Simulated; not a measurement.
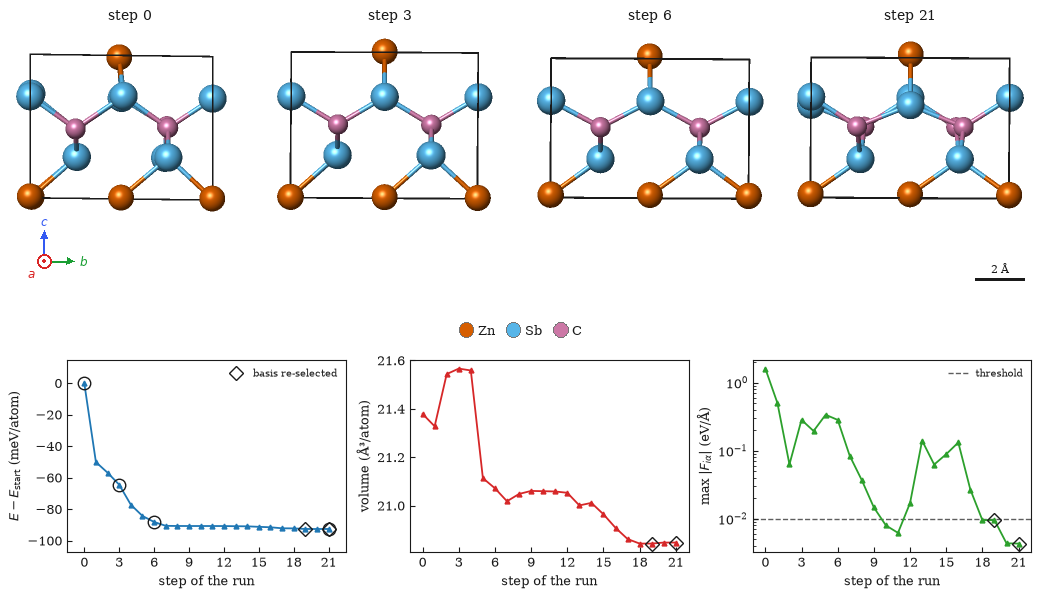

Frames of a relaxation of solid ZnSb2C (a generated structure, set up in P1), marked on the history of the run. A ball-and-stick model of the cell of the calculation, seen along the a axis.

Case: shaken.

Method: DFT, PBEsol, plane waves, PAW.

Input
```yaml
crystal:
  lattice:
    - [7.5811476336, -0.0117750214, -0.0239155897]
    - [-0.0117750214, 7.5737447308, -0.0475418682]
    - [-0.0187776805, -0.0373282041, 5.9578336988]
  atoms:
    - { symbol: Zn, position: [0.0044830284, -0.0023282211, 0.0106874907] }
    - { symbol: Sb, position: [0.0120913628, 0.254206538, 0.2891755409] }
    - { symbol: C, position: [0.2457458301, 0.2485909553, 0.4815243236] }
    - { symbol: Sb, position: [0.2390992666, 0.0064819993, 0.7258171611] }
    - { symbol: Zn, position: [-0.0107538625, 0.4978980057, 0.0094160322] }
    - { symbol: Sb, position: [-0.0123282915, 0.7571949403, 0.2925507868] }
    - { symbol: C, position: [0.2518186744, 0.7486798323, 0.5111465249] }
    - { symbol: Sb, position: [0.2679012099, 0.5009534765, 0.7032596043] }
    - { symbol: Zn, position: [0.4995431235, 0.0075188597, 0.0067365495] }
    - { symbol: Sb, position: [0.5061159598, 0.2559054951, 0.2887026908] }
    - { symbol: C, position: [0.7486750651, 0.2488390635, 0.486824503] }
    - { symbol: Sb, position: [0.7540554397, -0.0001742163, 0.7068131818] }
    - { symbol: Zn, position: [0.502208167, 0.4878587197, -0.0128657322] }
    - { symbol: Sb, position: [0.5077482493, 0.7390844291, 0.2899182054] }
    - { symbol: C, position: [0.7422662345, 0.7562758673, 0.4996968098] }
    - { symbol: Sb, position: [0.7466804617, 0.512134327, 0.7177659779] }
kpoints:
  mp_grid: { grid: [2, 2, 4] }
hamiltonian:
  xc: pbesol
scf:
  occupations: { method: fermi_dirac, width: 0.05 }
relax:
  f_tol: 0.01
  cell: {}
  max_steps: 120
```

**Describe the path.**

Over 19 accepted moves (21 points after the start) the energy falls by 92.5 meV per atom. Largest force component: 1.6 eV/Å at the start, 0.0043 eV/Å at the end. Pressure: 1.15 GPa at the start and 0.00 GPa at the end. The SCF was repeated twice at an unchanged geometry on a basis and grid sized afresh for the cell, which shifted the energy by 0.4 meV per atom at most. The largest move relative to the cell is that of Sb4, 0.38 Å roughly along [1 0 −3]. Largest moves by element: Sb 0.38 Å, Zn 0.36 Å, C 0.24 Å. The volume changes by −2.5 %, with a 7.581 → 6.954 Å (−8.3 %), b 7.574 → 8.242 Å (+8.8 %), c 5.958 → 5.820 Å (−2.3 %), α 90.7° → 90.0°, β 90.4° → 90.0°, γ 90.2° → 90.0°. Near-neighbour distances that change, for instance: Sb8–Zn13 2.448 → 2.689 Å, Sb6–C7 2.383 → 2.203 Å, C7–Sb14 2.353 → 2.203 Å, Sb2–C11 2.325 → 2.203 Å. Among the angles between lasting bonds that change: C3–Sb4–C7 108.3° → 135.9°, Zn1–Sb4–Zn9 96.1° → 69.5°, Zn5–Sb16–Zn13 95.4° → 69.5°. The space group (tolerance 0.01 Å) goes from P1 (No. 1) to Cmm2 (No. 35). Cost: 68 s on 1 × NVIDIA H100 80GB HBM3 with 2 threads of AMD EPYC 7R13 Processor (Zen 3) (shared host), peak memory 1.4 GiB. Energy changes below include the shifts from bases selected anew. From step 0 to 3: Sb4 moves most (0.20 Å), volume +0.9 %, energy −64.4 meV per atom. From step 3 to 6: Sb14 moves most (0.11 Å), volume −2.3 %, energy −23.6 meV per atom. From step 6 to 21: Zn atoms move most (0.27 Å), volume −1.1 %, energy −4.5 meV per atom.

```
step  E − E(0), meV/atom  largest force component, eV/Å  pressure, GPa  volume, Å³/atom                      note
   0                0.00                         1.6069           1.15           21.379                          
   1              -50.08                         0.5032           1.01           21.328                          
   2              -56.80                         0.0630           0.16           21.544                          
   3              -64.43                         0.2839          -0.17           21.566                          
   4              -77.13                         0.1947          -0.85           21.559                          
   5              -84.26                         0.3375          -0.53           21.114                          
   6              -88.08                         0.2835           0.15           21.072                          
   7              -90.54                         0.0841           0.11           21.018                          
   8              -90.63                         0.0369           0.04           21.049                          
   9              -90.65                         0.0147          -0.01           21.061                          
  10              -90.65                         0.0080          -0.01           21.060                          
  11              -90.66                         0.0062           0.00           21.059                          
  12              -90.68                         0.0170           0.01           21.053                          
  13              -90.78                         0.1407          -0.12           21.001                          
  14              -90.86                         0.0627           0.02           21.012                          
  15              -91.17                         0.0890           0.00           20.965                          
  16              -91.45                         0.1321          -0.06           20.909                          
  17              -92.10                         0.0269          -0.05           20.862                          
  18              -92.16                         0.0095           0.03           20.843                          
  19              -92.52                         0.0096           0.05           20.843  same geometry, new basis
  20              -92.55                         0.0044           0.00           20.848                          
  21              -92.55                         0.0043           0.00           20.848  same geometry, new basis
```

Limits of the set-up: the k-point mesh may be coarse for a cell with partly filled bands.
